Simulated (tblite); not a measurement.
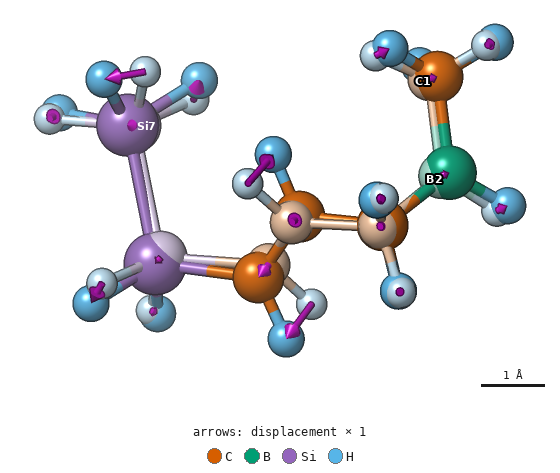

A relaxation of C₄H₁₃BSi₂. The starting structure is drawn faded, the final one solid; purple arrows show the displacements, at their true length. The two geometries are superimposed by the best rigid fit.

A ball-and-stick model, seen at a tilt.

Method: GFN2-xTB geometry optimisation, gas phase in tblite 0.8.0. 

**Atoms of which element are displaced furthest, and by how much?**

Hydrogen: up to 1.01 Å, against 0.33 Å for carbon.

**What happened in the run?**

The atom that moves furthest after the best rigid fit is an H atom (1.01 Å). Largest moves by element: H 1.01 Å, C 0.33 Å, Si 0.18 Å, B 0.14 Å. Among the contacts that change: Si–Si 2.236 → 2.307 Å, C–Si 1.845 → 1.879 Å, C–H 1.121 → 1.095 Å, B–C 1.589 → 1.570 Å. Among the angles between lasting bonds that change: H–Si–H 110.1° → 105.1°, C–C–C 120.4° → 125.3°, B–C–H 110.1° → 114.9°. Among other motions, groups turn about C–Si by about 45°, C–C by about 40°. After 172 geometry steps the energy has fallen by 0.316 eV.

The GFN2-xTB geometry optimisation behind this (20 atoms in its input) took 2.5 s of wall time on one thread of Arm Neoverse N1, with a peak memory of 0.18 GiB. The host was shared, so the time is rough.
